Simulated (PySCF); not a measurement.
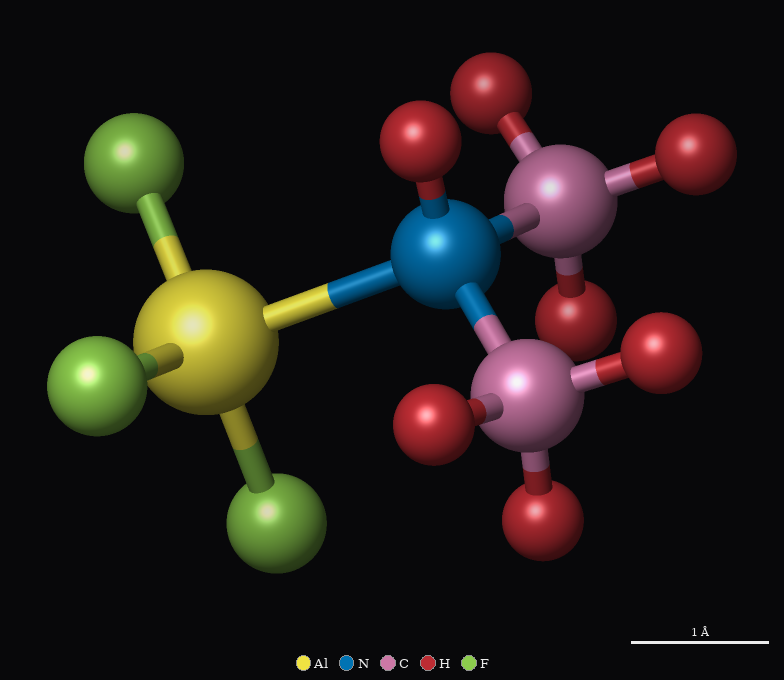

The computed structure is the end point of a PBE0-D3(BJ)/def2-SVP optimisation. No frequency run is at hand to confirm it as a minimum.

Question: Give the formula.

Answer: C2H7AlF3N, 14 atoms: 2 carbon, 7 hydrogen, 1 aluminium, 3 fluorine and 1 nitrogen.

Question: Give the symmetry (Schoenflies symbol).

Answer: Cs.

Question: How many bonds of each kind are drawn?

Answer: 6 C–H, 3 Al–F, 2 C–N, 1 Al–N, 1 N–H. Sticks follow a distance rule.

Run time: the PBE0-D3(BJ)/def2-SVP geometry optimisation behind this needed 3.1 min of wall time on one thread of Intel Xeon at 2.7 GHz. Shared host.
